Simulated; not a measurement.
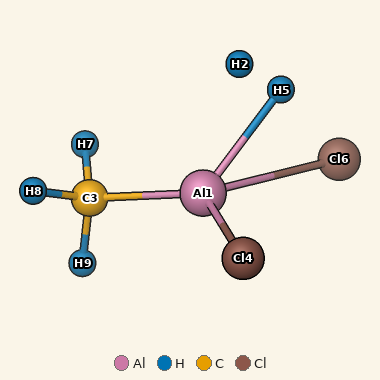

The system is the reacting system CH₅AlCl₂ (fragments CH₄AlCl + ClH where the first distance is long, CH₃AlCl₂ + H₂ where the second is long); the picture shows the reference structure. 
- Coordinates scanned: (1) distance Al1–Cl6 (bond that forms); (2) distance H5–Cl6 (bond that breaks).
- Relaxed at each point: all other coordinates.
- Grid: 9 × 9 points.
- Points are written as (first, second).
- Energies are in kcal/mol, from the lowest grid point.
- Energies and slopes of some neighbouring points disagree (a jump in structure or state, or too coarse a mesh). The reference is spin-restricted, so regions where a bond is pulled apart into radicals lie too high.
- The calculation used RKS PBE0-D4/def2-SVP.

Its coordinates:

```yaml
atoms:
  - { symbol: Al, position_ang: [-0.4282, 0.2125, 0.4768] }
  - { symbol: H, position_ang: [1.3167, 0.4097, 1.4425] }
  - { symbol: C, position_ang: [-0.0944, 0.1399, -1.4157] }
  - { symbol: Cl, position_ang: [-1.7975, 1.3803, 1.5369] }
  - { symbol: H, position_ang: [1.0003, -0.4976, 1.6336] }
  - { symbol: Cl, position_ang: [0.1065, -2.0102, 1.7178] }
  - { symbol: H, position_ang: [0.8393, -0.4015, -1.6286] }
  - { symbol: H, position_ang: [-0.0244, 1.1533, -1.8404] }
  - { symbol: H, position_ang: [-0.9186, -0.3862, -1.9230] }
```

Range: distance Al1–Cl6 (bond that forms) from 2.007 to 3.207 Å; distance H5–Cl6 (bond that breaks) from 1.197 to 2.397 Å.

Q: What will the energy surface look like?

A: The lowest grid point is at (2.096 Å, 2.397 Å). It lies in a valley that leaves the map towards separated partners. Some other grid points that lie below all their computed neighbours, which need not make them true minima: (2.674 Å, 1.286 Å) (25.7 kcal/mol higher). The highest grid point, (3.207 Å, 2.397 Å), lies 57.9 kcal/mol above the lowest.

```tsv
second ↓, first →	2.007	2.096	2.219	2.359	2.512	2.674	2.845	3.023	3.207
2.397	2.5	0.0	1.5	7.3	16.2	26.6	37.5	48.1	57.9
2.213	4.7	2.1	3.3	8.8	17.3	27.2	37.6	47.5	56.5
2.035	8.6	5.6	6.4	11.4	19.2	28.4	37.8	46.6	54.4
1.864	14.6	11.1	11.2	15.2	22.0	29.9	37.8	45.0	51.0
1.702	22.9	18.6	17.5	20.1	25.1	31.1	37.0	42.1	46.3
1.549	33.3	27.8	24.9	25.3	28.0	31.4	34.8	37.8	40.2
1.409	44.6	37.4	32.0	29.7	29.5	30.2	31.4	32.7	33.8
1.286	51.4	41.6	33.2	28.3	26.2	25.7	26.2	27.1	28.2
1.197	57.8	47.5	38.6	33.3	30.8	30.1	30.5	31.3	32.3
```

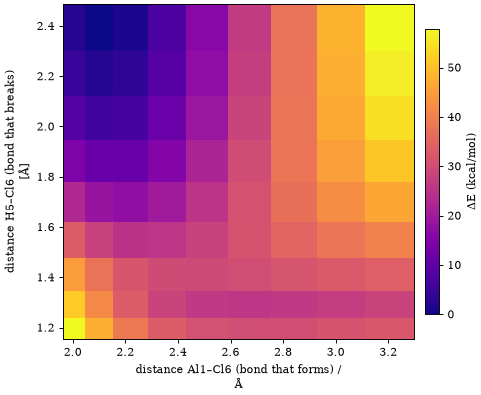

The picture shows one coloured cell a grid point.

Time for the 81 points that were run: 17 min on 1 thread of Arm Neoverse V2, with other jobs on the host.
